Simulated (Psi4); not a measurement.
**Frequency calculation of GeHCl$_{3}$**

The run: frequency calculation of GeHCl$_{3}$, SMILES [Cl][GeH]([Cl])[Cl]. Method and program: M06-2X/6-31G*, RKS (Psi4 1.11).

The geometry was optimised with M06-2X/6-31G*.

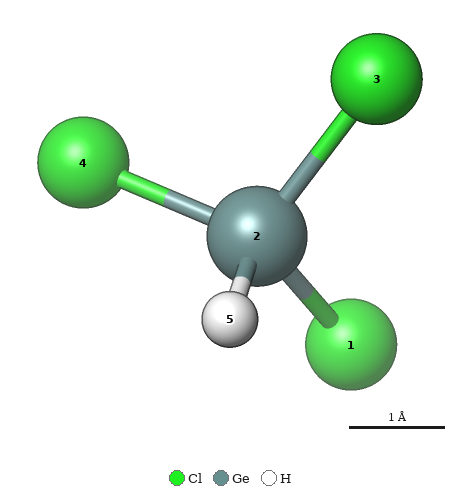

**Figure 1.** The structure as given in the input (ball-and-stick view, seen at a tilt; atoms are numbered from 1 in the order of the input). Sticks mark near contacts.

## Input file (run_ase.py)
```python
import numpy as np
from ase.calculators.psi4 import Psi4
from ase import Atoms
from ase.vibrations import Vibrations

mol = Atoms(['Cl', 'Ge', 'Cl', 'Cl', 'H'], positions=[
    [-1.187886, -0.011959, 1.716462],
    [0.106462, 0.095077, 0.006688],
    [1.128722, -1.782658, -0.186474],
    [-1.104560, 0.390084, -1.741457],
    [1.110812, 1.240054, 0.164251],
])
calc = Psi4(atoms=mol, method='m06-2x', basis='6-31G*', memory='1600MB', num_threads=1, charge=0, multiplicity=1, label='calc')
calc.psi4.set_options({'df_basis_scf': 'def2-universal-jkfit'})
mol.calc = calc

vib = Vibrations(mol, delta=0.02)
vib.run()
vib.summary()
```

Command:
```bash
python run_ase.py
```

## The program's output
```
gradient() will perform analytic gradient computation.

   => Loading Basis Set <=

    Name: 6-31G*
    Role: ORBITAL
    Keyword: BASIS

         ---------------------------------------------------------
                                   SCF
                              RKS Reference
                        1 Threads,   1525 MiB Core
         ---------------------------------------------------------

  ==> Geometry <==

    Molecular point group: c1
    Full point group: C1

    Geometry (in Angstrom), charge = 0, multiplicity = 1:

       Center              X                  Y                   Z               Mass
    ------------   -----------------  -----------------  -----------------  -----------------
         CL          -1.011587205679     0.215120372361     1.753800280981    34.968852682000
         GE           0.282760794321     0.322156372361     0.044026280981    73.921177761000
         CL           1.305020794321    -1.555578627639    -0.149135719019    34.968852682000
         CL          -0.928261205679     0.617163372361    -1.704118719019    34.968852682000
         H            1.287110794321     1.467133372361     0.221589280981     1.007825032230

  Running in c1 symmetry.

  Rotational constants: A =      0.07010  B =      0.07008  C =      0.03976 [cm^-1]
  Rotational constants: A =   2101.44243  B =   2100.85451  C =   1191.92724 [MHz]
  Nuclear repulsion =  553.921781550487594

  Charge       = 0
  Multiplicity = 1
  Electrons    = 84
  Nalpha       = 42
  Nbeta        = 42

  ==> Algorithm <==

  SCF Algorithm Type is DF.
  DIIS enabled.
  MOM disabled.
  Fractional occupation disabled.
  Guess Type is SAD.
  Energy threshold   = 1.00e-08
  Density threshold  = 1.00e-08
  Integral threshold = 1.00e-12

  ==> Primary Basis <==

  Basis Set: 6-31G*
    Blend: 6-31G*
    Number of shells: 38
    Number of basis functions: 94
    Number of Cartesian functions: 94
    Spherical Harmonics?: false
    Max angular momentum: 2

  ==> DFT Potential <==

   => LibXC <=

    Version 7.1.2

   => Composite Functional: M06-2X <=

    Deriv               =              1
    GGA                 =           TRUE
    Meta                =           TRUE

    Exchange Hybrid     =           TRUE
    MP2 Hybrid          =          FALSE

   => Exchange Functionals <=

    1.0000   XC_HYB_MGGA_X_M06_2X

   => Exact (HF) Exchange <=

    0.5400               HF

   => Correlation Functionals <=

    1.0000   XC_MGGA_C_M06_2X

   => LibXC Density Thresholds  <==

    XC_MGGA_C_M06_2X:  1.00E-12
    XC_HYB_MGGA_X_M06_2X:  1.00E-15

   => Molecular Quadrature <=

    Radial Scheme          =       TREUTLER
    Pruning Scheme         =           NONE
    Nuclear Scheme         =       TREUTLER

    Blocking Scheme        =         OCTREE
    BS radius alpha        =              1
    Pruning alpha          =              1
    Radial Points          =             75
    Spherical Points       =            302
    Total Points           =         106949
    Total Blocks           =            887
    Max Points             =            255
    Max Functions          =             87
    Weights Tolerance      =       1.00E-15

   => Loading Basis Set <=

    Name: DEF2-UNIVERSAL-JKFIT
    Role: JKFIT
    Keyword: DF_BASIS_SCF

  ==> Integral Setup <==

  DFHelper Memory: AOs need 0.063 GiB; user supplied 0.618 GiB.
  SCF_SUBTYPE=INCORE selected. In-core MEM_DF algorithm will be used.
  Using in-core AOs.

  ==> MemDFJK: Density-Fitted J/K Matrices <==

    J tasked:                   Yes
    K tasked:                   Yes
    wK tasked:                   No
    Memory [MiB]:               633
    Algorithm:                 Core
    Schwarz Cutoff:           1E-12
    Mask sparsity (%):       4.5722
    Fitting Condition:        1E-10

   => Auxiliary Basis Set <=

  Basis Set: DEF2-UNIVERSAL-JKFIT
    Blend: DEF2-UNIVERSAL-JKFIT
    Number of shells: 180
    Number of basis functions: 856
    Number of Cartesian functions: 856
    Spherical Harmonics?: false
    Max angular momentum: 5

  Cached 100.0% of DFT collocation blocks in 0.499 [GiB].

  Minimum eigenvalue in the overlap matrix is 6.0952650054E-04.
  Reciprocal condition number of the overlap matrix is 9.8259750515E-05.
    Using symmetric orthogonalization.

  ==> Pre-Iterations <==

  SCF Guess: Superposition of Atomic Densities via on-the-fly atomic UHF (no occupation information).

   -------------------------
    Irrep   Nso     Nmo
   -------------------------
     A         94      94
   -------------------------
    Total      94      94
   -------------------------

  ==> Iterations <==

                           Total Energy        Delta E     RMS |[F,P]|

   @DF-RKS iter SAD: -3454.43052502219825   -3.45443e+03   0.00000e+00
   @DF-RKS iter   1: -3456.65411361656197   -2.22359e+00   2.88840e-02 DIIS/ADIIS
   @DF-RKS iter   2: -3456.21834726449561    4.35766e-01   3.62931e-02 DIIS/ADIIS
   @DF-RKS iter   3: -3457.94185678339409   -1.72351e+00   6.95563e-04 DIIS/ADIIS
   @DF-RKS iter   4: -3457.94340484747499   -1.54806e-03   3.71670e-04 DIIS/ADIIS
   @DF-RKS iter   5: -3457.94409018210399   -6.85335e-04   7.81121e-05 DIIS
   @DF-RKS iter   6: -3457.94412133938067   -3.11573e-05   8.56632e-06 DIIS
   @DF-RKS iter   7: -3457.94412181848838   -4.79108e-07   2.98881e-06 DIIS
   @DF-RKS iter   8: -3457.94412187398120   -5.54928e-08   3.39116e-07 DIIS
   @DF-RKS iter   9: -3457.94412187508306   -1.10185e-09   7.16769e-08 DIIS
   @DF-RKS iter  10: -3457.94412187513490   -5.18412e-11   1.73142e-08 DIIS
   @DF-RKS iter  11: -3457.94412187513080    4.09273e-12   4.91800e-09 DIIS
  Energy and wave function converged.

  ==> Post-Iterations <==

   Electrons on quadrature grid:
      Ntotal   =   84.0000045627 ; deviation = 4.563e-06

    Orbital Energies [Eh]
    ---------------------

    Doubly Occupied:

       1A   -401.139247     2A   -102.679992     3A   -102.679716
       4A   -102.678947     5A    -50.660312     6A    -45.192015
       7A    -45.192014     8A    -45.191027     9A     -9.829438
      10A     -9.829159    11A     -9.828417    12A     -7.551995
      13A     -7.551705    14A     -7.550961    15A     -7.546936
      16A     -7.546886    17A     -7.546663    18A     -7.546614
      19A     -7.545933    20A     -7.545865    21A     -6.626818
      22A     -4.790730    23A     -4.790722    24A     -4.787102
      25A     -1.509209    26A     -1.509153    27A     -1.505450
      28A     -1.503858    29A     -1.503796    30A     -0.963533
      31A     -0.929078    32A     -0.928568    33A     -0.636334
      34A     -0.495497    35A     -0.486632    36A     -0.486359
      37A     -0.420985    38A     -0.420845    39A     -0.403547
      40A     -0.403282    41A     -0.401629    42A     -0.394054

    Virtual:

      43A     -0.014530    44A      0.026034    45A      0.026151
      46A      0.095269    47A      0.122897    48A      0.168203
      49A      0.189409    50A      0.189422    51A      0.380920
      52A      0.381016    53A      0.387943    54A      0.388096
      55A      0.422004    56A      0.475501    57A      0.475559
      58A      0.496731    59A      0.532537    60A      0.532883
      61A      0.561991    62A      0.588025    63A      0.588177
      64A      0.649340    65A      0.705382    66A      0.705795
      67A      0.708660    68A      0.900938    69A      0.914161
      70A      0.917809    71A      0.918097    72A      0.920282
      73A      0.923359    74A      0.923387    75A      0.950377
      76A      0.951663    77A      0.953332    78A      1.045206
      79A      1.076287    80A      1.076607    81A      1.174266
      82A      1.290899    83A      1.291342    84A      1.307634
      85A      3.386645    86A      3.386836    87A      3.467900
      88A      3.497981    89A      3.498125    90A      3.809073
      91A      4.316310    92A      4.317136    93A      4.358588
      94A     86.727493

    Final Occupation by Irrep:
              A
    DOCC [    42 ]
    NA   [    42 ]
    NB   [    42 ]

  @DF-RKS Final Energy: -3457.94412187513080

   => Energetics <=

    Nuclear Repulsion Energy =            553.9217815504875944
    One-Electron Energy =               -5904.3551392273311649
    Two-Electron Energy =                1970.0410573082624524
    DFT Exchange-Correlation Energy =     -77.5518215065487766
    Empirical Dispersion Energy =           0.0000000000000000
    VV10 Nonlocal Energy =                  0.0000000000000000
    Total Energy =                      -3457.9441218751298948

Computation Completed

Properties will be evaluated at   0.000000,   0.000000,   0.000000 [a0]

Properties computed using the SCF density matrix

 Multipole Moments:

 ------------------------------------------------------------------------------------
     Multipole            Electronic (a.u.)      Nuclear  (a.u.)        Total (a.u.)
 ------------------------------------------------------------------------------------

 L = 1.  Multiply by 2.5417464519 to convert [e a0] to [Debye]
 Dipole X            :          1.3341942           -0.8628740            0.4713202
 Dipole Y            :          1.5189701           -0.9824227            0.5365474
 Dipole Z            :          0.1762695           -0.1139323            0.0623371
 Magnitude           :                                                    0.7168763

 ------------------------------------------------------------------------------------

	total time  =          4 seconds =       0.07 minutes

         ------------------------------------------------------------
                                   SCF GRAD
         ------------------------------------------------------------

  ==> Geometry <==

    Molecular point group: c1
    Full point group: C1

    Geometry (in Angstrom), charge = 0, multiplicity = 1:

       Center              X                  Y                   Z               Mass
    ------------   -----------------  -----------------  -----------------  -----------------
         CL          -1.011587205679     0.215120372361     1.753800280981    34.968852682000
         GE           0.282760794321     0.322156372361     0.044026280981    73.921177761000
         CL           1.305020794321    -1.555578627639    -0.149135719019    34.968852682000
         CL          -0.928261205679     0.617163372361    -1.704118719019    34.968852682000
         H            1.287110794321     1.467133372361     0.221589280981     1.007825032230

  Nuclear repulsion =  553.921781550487594

  ==> Basis Set <==

  Basis Set: 6-31G*
    Blend: 6-31G*
    Number of shells: 38
    Number of basis functions: 94
    Number of Cartesian functions: 94
    Spherical Harmonics?: false
    Max angular momentum: 2

  ==> DFJKGrad: Density-Fitted SCF Gradients <==

    Gradient:                    1
    J tasked:                  Yes
    K tasked:                  Yes
    wK tasked:                  No
    Integrals threads:           1
    Memory [MiB]:             1144
    Schwarz Cutoff:          1E-12
    Fitting Condition:       1E-10

   => Auxiliary Basis Set <=

  Basis Set: DEF2-UNIVERSAL-JKFIT
    Blend: DEF2-UNIVERSAL-JKFIT
    Number of shells: 180
    Number of basis functions: 856
    Number of Cartesian functions: 856
    Spherical Harmonics?: false
    Max angular momentum: 5

  ==> DFT Potential <==

   => LibXC <=

    Version 7.1.2

   => Composite Functional: M06-2X <=

    Deriv               =              1
    GGA                 =           TRUE
    Meta                =           TRUE

    Exchange Hybrid     =           TRUE
    MP2 Hybrid          =          FALSE

   => Exchange Functionals <=

    1.0000   XC_HYB_MGGA_X_M06_2X

   => Exact (HF) Exchange <=

    0.5400               HF

   => Correlation Functionals <=

    1.0000   XC_MGGA_C_M06_2X

   => LibXC Density Thresholds  <==

    XC_MGGA_C_M06_2X:  1.00E-12
    XC_HYB_MGGA_X_M06_2X:  1.00E-15

   => Molecular Quadrature <=

    Radial Scheme          =       TREUTLER
    Pruning Scheme         =           NONE
    Nuclear Scheme         =       TREUTLER

    Blocking Scheme        =         OCTREE
    BS radius alpha        =              1
    Pruning alpha          =              1
    Radial Points          =             75
    Spherical Points       =            302
    Total Points           =         106949
    Total Blocks           =            887
    Max Points             =            255
    Max Functions          =             87
    Weights Tolerance      =       1.00E-15

  -Total Gradient:
     Atom            X                  Y                   Z
    ------   -----------------  -----------------  -----------------
       1        0.000533445901     0.000287292221    -0.000072507206
       2       -0.000209345971    -0.000435649751    -0.000733299122
       3       -0.000061578488    -0.000137885889     0.000058401842
       4       -0.000327255634    -0.000142388390    -0.000088675676
       5        0.000632160651     0.000728137996     0.000827642099

	total time  =          1 seconds =       0.02 minutes
```

## Standard output
```
---------------------
  #    meV     cm^-1
---------------------
  0    4.8i     38.7i
  1    4.0i     32.5i
  2    2.9i     23.7i
  3    1.2       9.3
  4    1.6      13.1
  5    3.4      27.7
  6   17.3     139.4
  7   17.6     142.2
  8   22.0     177.3
  9   51.8     417.7
 10   55.5     447.8
 11   55.8     449.7
 12   87.8     708.0
 13   87.9     709.3
 14  276.1    2227.1
---------------------
Zero-point energy: 0.339 eV
```

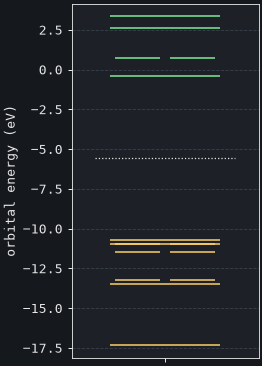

**Figure 2.** Orbital energies near the frontier; the dotted line parts filled from empty levels, and levels within 0.02 eV of each other stand side by side. Highest filled −10.72 eV, lowest empty −0.39 eV, 10.33 eV apart.

## Summary

```json
{"quantity": "outcome", "value": "converged"}
{"quantity": "total energy", "value": "−3457.944137 hartree"}
{"quantity": "basis functions", "value": "94"}
{"quantity": "HOMO", "value": "−10.72 eV"}
{"quantity": "LUMO", "value": "−0.39 eV"}
{"quantity": "dipole moment", "value": "1.82 D"}
{"quantity": "hardware", "value": "1 thread of Intel Xeon (Granite Rapids), 32 GiB of memory available, shared host"}
{"quantity": "wall time", "value": "3.1 min"}
{"quantity": "peak memory", "value": "1.4 GiB"}
```
